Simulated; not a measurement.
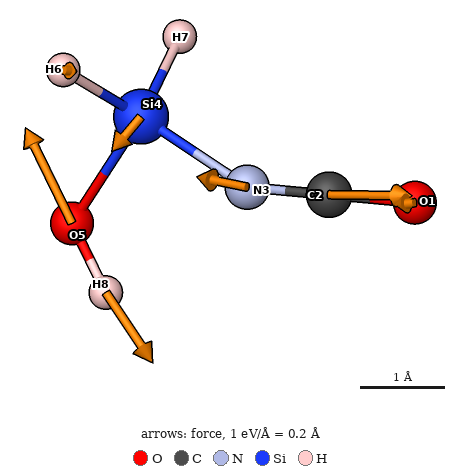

Starting geometry of CH$_{3}$NO$_{2}$Si with the computed forces as orange arrows. A ball-and-stick model, seen at a tilt.

The run was meant to prepare an end point of a later path (torsion) calculation, from a guessed geometry; whether the relaxed structure still is that end point isn't judged here.

Level of theory: RKS CAM-B3LYP-D4/STO-3G. Set-up: no spin polarisation; force threshold 0.015 eV/Å; at most 40 steps.

Question: Is this structure relaxed? If not, where do the atoms go?

Answer: It isn't relaxed: the largest force vector, on O5, is 6.52 eV/Å. The final displacements have little in common with the starting forces (cosine between the two patterns −0.19). The energy falls by 0.619 eV in 25 accepted moves (29 points after the start). Largest force component: 5.5 eV/Å at the start, 0.0095 eV/Å at the end. The line search rejected the trial steps at points 5, 11, 18, 21 of the run, counted from 0. N3 moves most after the best rigid fit: 0.65 Å. Largest moves by element: N 0.65 Å, O 0.55 Å, H 0.45 Å, C 0.06 Å, Si 0.05 Å. Near-neighbour distances that change, for instance: O5–H8 0.930 → 1.016 Å, Si4–H6 1.492 → 1.440 Å, C2–N3 1.187 → 1.233 Å, N3–Si4 1.717 → 1.742 Å. Bond angles that change, for instance: C2–N3–Si4 154.7° → 142.2°, N3–Si4–O5 101.4° → 110.9°, Si4–O5–H8 114.0° → 105.6°. Among other motions, groups turn about N3–Si4 by about 125°, Si4–O5 by about 65°.

Limits of the set-up: STO-3G is a minimal basis, so the numbers are rough.

Run time: the CAM-B3LYP-D4/STO-3G relaxation behind this (8 atoms in its input) took 62 s of wall time on one thread of Arm Neoverse V2. The command was `dft run input.yaml --threads 1 --pin off --max-ram 2048MiB --backend cpu --events-out ev --progress --plain --runs-dir out`. The host was shared with other jobs. The program was a development build.
